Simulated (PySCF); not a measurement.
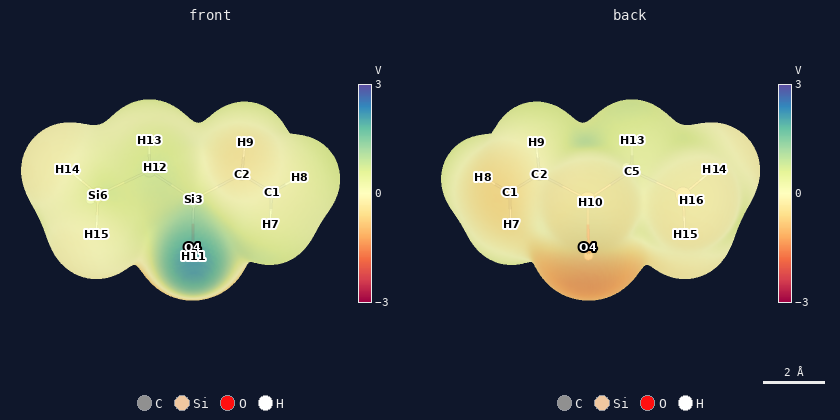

*C3H10OSi2. The molecular electrostatic potential painted on the density surface at 0.001 e/bohr³, seen from the front and from behind; red is negative and blue positive.*

Geometry: GFN2-xTB.

Level of theory: PySCF 2.14.0, PBE0/pcSseg-1, SCF density, gas phase, non-relativistic.

The calculation's input:

```
{"job": {"kind": "nmr", "xc": "PBE0", "basis": "pcSseg-1"}, "charge": 0, "multiplicity": 1}
C      2.951691    -0.562426     0.416255
C      2.035712    -0.257426    -0.489759
Si     0.200387    -0.686200    -0.355201
O     -0.136221    -1.488095     1.023131
C     -0.789349     0.935447    -0.495872
Si    -2.653170     0.757727    -0.192205
H      2.696083    -1.100022     1.316221
H      3.994832    -0.303749     0.308526
H      2.358186     0.276402    -1.375842
H     -0.193874    -1.680978    -1.348263
H     -0.022805    -1.079047     1.876272
H     -0.386884     1.672502     0.201652
H     -0.632744     1.353832    -1.489301
H     -3.304980     2.056726    -0.402445
H     -2.901872     0.336586     1.190038
H     -3.222592    -0.222335    -1.117475
```

Run with:

```sh
OMP_NUM_THREADS=1 python probes_run.py task.json out
```

Question: Describe the electrostatic potential map.

Answer: The most negative region (about −1.3 V) lies over O4, the most positive (about +2.1 V) over H11. O4 is a likely acceptor of a hydrogen bond.

Question: How polar is the molecule by this calculation?

Answer: Its dipole moment is 2.01 D.

The PBE0/pcSseg-1 NMR shielding run behind this (16 atoms in its input) needed 51 s (wall time) on one thread of Arm Neoverse N1, with a peak memory of 0.75 GiB. The host was shared with other jobs, which can slow a run.
